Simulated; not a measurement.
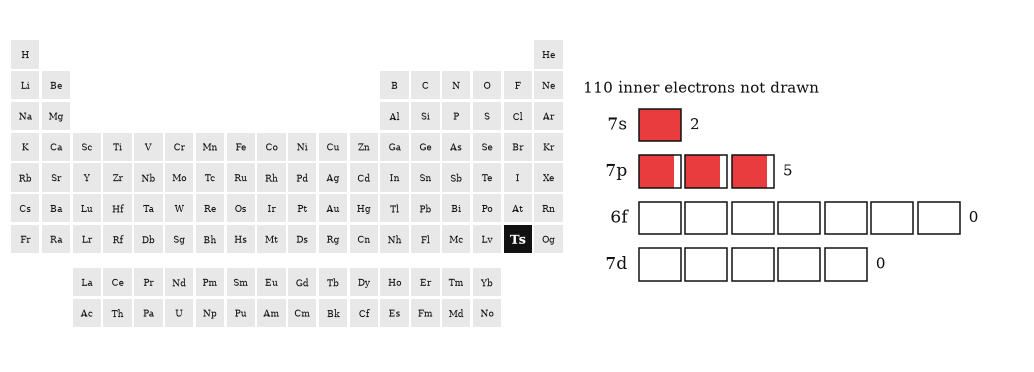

Left, the place of tennessine in the periodic table; right, the outer shells as the input fills them: a box for each of the 2l + 1 orbitals, shaded by the share of the shell that is filled, with the electron count at the right.

**Ts: atomic calculation**

System: the neutral tennessine atom in the configuration [Rn] 5f14 6d10 7s2 7p5 (7p1/2: 2, 7p3/2: 3).
Method: Dirac Kohn-Sham, LDA (Slater exchange, Perdew-Zunger correlation), spin-unpolarised, spherical densities, finite nucleus (the in-house radial solver).

Log:
```
1s1/2   1   2.0000       -7939.50122560
2s1/2   1   2.0000       -1650.35173004
2p1/2   1   2.0000       -1617.42026971
2p3/2   1   4.0000       -1102.56027841
3s1/2   1   2.0000        -447.17156076
3p1/2   1   2.0000        -429.16762706
3p3/2   1   4.0000        -303.70027132
3d3/2   1   4.0000        -273.55807953
3d5/2   1   6.0000        -253.43315065
4s1/2   1   2.0000        -130.91189351
4p1/2   1   2.0000        -121.65938501
4p3/2   1   4.0000         -85.36546425
4d3/2   1   4.0000         -70.55506577
4d5/2   1   6.0000         -65.00776282
4f5/2   1   6.0000         -45.63086231
4f7/2   1   8.0000         -43.97435902
5s1/2   1   2.0000         -35.79526300
5p1/2   1   2.0000         -31.48632767
5p3/2   1   4.0000         -20.70410818
5d3/2   1   4.0000         -14.32613437
5d5/2   1   6.0000         -12.85530989
5f5/2   1   6.0000          -5.21601185
5f7/2   1   8.0000          -4.87919638
6s1/2   1   2.0000          -7.45230079
6p1/2   1   2.0000          -5.77773853
6p3/2   1   4.0000          -3.25505461
6d3/2   1   4.0000          -1.23877998
6d5/2   1   6.0000          -1.00805319
7s1/2   1   2.0000          -0.87098663
7p1/2   1   2.0000          -0.45452130
7p3/2   1   3.0000          -0.17546260
6f5/2   1   0.0000           0.00027128
6f7/2   1   0.0000           0.00027128
7d3/2   1   0.0000           0.00018454
7d5/2   1   0.0000           0.00018454
Etot -53500.5023955779
Ekin 80707.21932453604
Encl -152181.2049690168
Eh 18718.121708642255
Exc -744.6384597393932
err 2.0258658235136836e-08
it 14
```

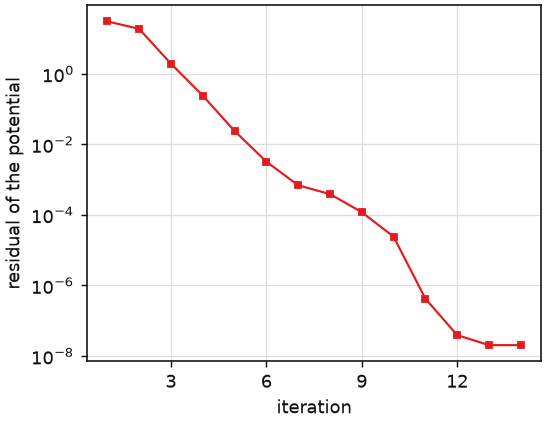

Convergence: residual of the potential against the iteration. The residual falls almost steadily, with no more than small rises or pauses. It goes from 31 to 2.0×10⁻⁸ in 14 steps.

Orbitals:

| orbital | occupation | energy (eV) | ⟨r⟩ (bohr) | outer maximum (bohr) |
| --- | --- | --- | --- | --- |
| 1s | 2 | −216044.8 | 0.008997 | 0.00464 |
| 2s | 2 | −44908.4 | 0.03682 | 0.0317 |
| 2p1/2 | 2 | −44012.2 | 0.02802 | 0.0198 |
| 2p3/2 | 4 | −30002.2 | 0.04238 | 0.0328 |
| 3s | 2 | −12168.2 | 0.09845 | 0.0920 |
| 3p1/2 | 2 | −11678.2 | 0.09032 | 0.0830 |
| 3p3/2 | 4 | −8264.1 | 0.1159 | 0.108 |
| 3d3/2 | 4 | −7443.9 | 0.09852 | 0.0813 |
| 3d5/2 | 6 | −6896.3 | 0.1053 | 0.0872 |
| 4s | 2 | −3562.3 | 0.2114 | 0.204 |
| 4p1/2 | 2 | −3310.5 | 0.2061 | 0.198 |
| 4p3/2 | 4 | −2322.9 | 0.2523 | 0.243 |
| 4d3/2 | 4 | −1919.9 | 0.2431 | 0.229 |
| 4d5/2 | 6 | −1769.0 | 0.2550 | 0.241 |
| 4f5/2 | 6 | −1241.7 | 0.2337 | 0.195 |
| 4f7/2 | 8 | −1196.6 | 0.2392 | 0.200 |
| 5s | 2 | −974.039 | 0.4148 | 0.405 |
| 5p1/2 | 2 | −856.787 | 0.4188 | 0.406 |
| 5p3/2 | 4 | −563.387 | 0.5072 | 0.490 |
| 5d3/2 | 4 | −389.834 | 0.5307 | 0.502 |
| 5d5/2 | 6 | −349.811 | 0.5557 | 0.525 |
| 6s | 2 | −202.787 | 0.8249 | 0.787 |
| 6p1/2 | 2 | −157.220 | 0.8668 | 0.816 |
| 5f5/2 | 6 | −141.935 | 0.6201 | 0.552 |
| 5f7/2 | 8 | −132.770 | 0.6346 | 0.563 |
| 6p3/2 | 4 | −88.575 | 1.081 | 1.00 |
| 6d3/2 | 4 | −33.709 | 1.309 | 1.15 |
| 6d5/2 | 6 | −27.431 | 1.398 | 1.21 |
| 7s | 2 | −23.701 | 1.891 | 1.69 |
| 7p1/2 | 2 | −12.368 | 2.217 | 1.90 |
| 7p3/2 | 3 | −4.775 | 3.172 | 2.59 |

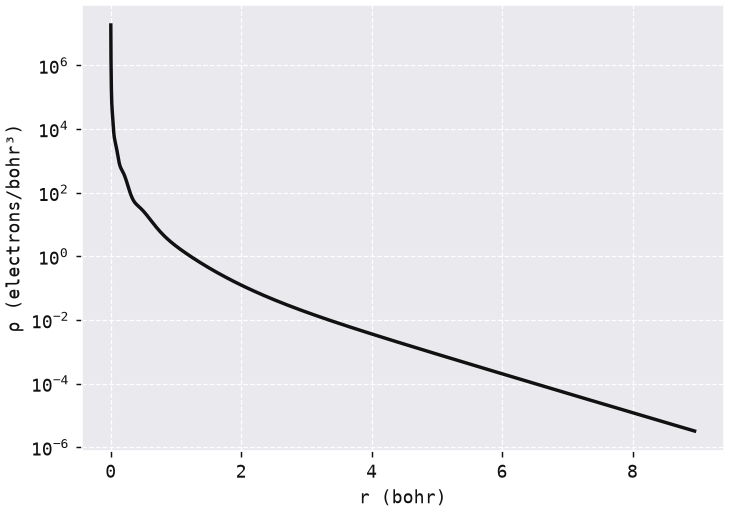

The electron density ρ(r) on a logarithmic scale. The density falls from 1.9×10⁷ electrons/bohr³ at the inner end (r = 0.00043 bohr) to 0.001 at r = 4.88 bohr, a common measure of the size of an atom or ion. The highest occupied orbital, 7p3/2 (⟨r⟩ = 3.17 bohr, −4.77 eV), is also the most diffuse and sets the fall-off far out: over the last part drawn ln ρ falls by 1.4 per bohr, against 2√(−2ε) = 1.2 for the pure exponential. The steps in the slope mark the shells; the radial density has its minima at 0.013, 0.050, 0.14 and 0.38 bohr.

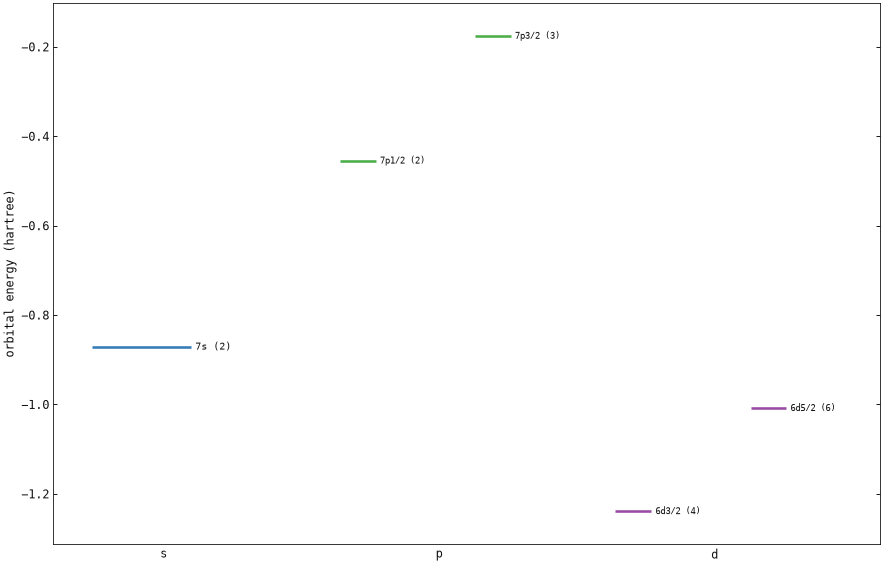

The outer levels are drawn by angular momentum (occupations in brackets, the lower j at the left of each column). The highest occupied level is 7p3/2 at −0.175 hartree. From the top down the occupied levels run 7p3/2 (−0.175 hartree), 7p1/2 (−0.455 hartree), 7s (−0.871 hartree), 6d5/2 (−1.01 hartree), 6d3/2 (−1.24 hartree). Spin-orbit splittings: 7p 0.279 hartree, 6d 0.231 hartree.

Input:
```
Z 117
configuration [Rn] 5f14 6d10 7s2 7p5 6f0 7d0
relativity Dirac
functional lda,pz
spin unpolarised
j_filling energy
nucleus finite rms 6.1289 fm
c 137.035999084
```

Energies in input and log are in hartree, lengths in bohr (the nuclear radius in fm).

The run was one of a batch that the task file lists, launched with:
```bash
python <driver script> task.json out
```

Key numbers:

| quantity | value |
| --- | --- |
| outcome | converged |
| total energy | −53500.5024 hartree |
| kinetic energy | 80707.2193 hartree |
| electron–nucleus energy | −152181.2050 hartree |
| Hartree energy | 18718.1217 hartree |
| exchange–correlation energy | −744.638460 hartree |
| radius at density 0.001 e/bohr³ | 4.88 bohr |
| SCF iterations | 14 |
| hardware | 1 CPU thread, shared host |

Run time: the run behind this took 0.29 s on one thread (processor not recorded).
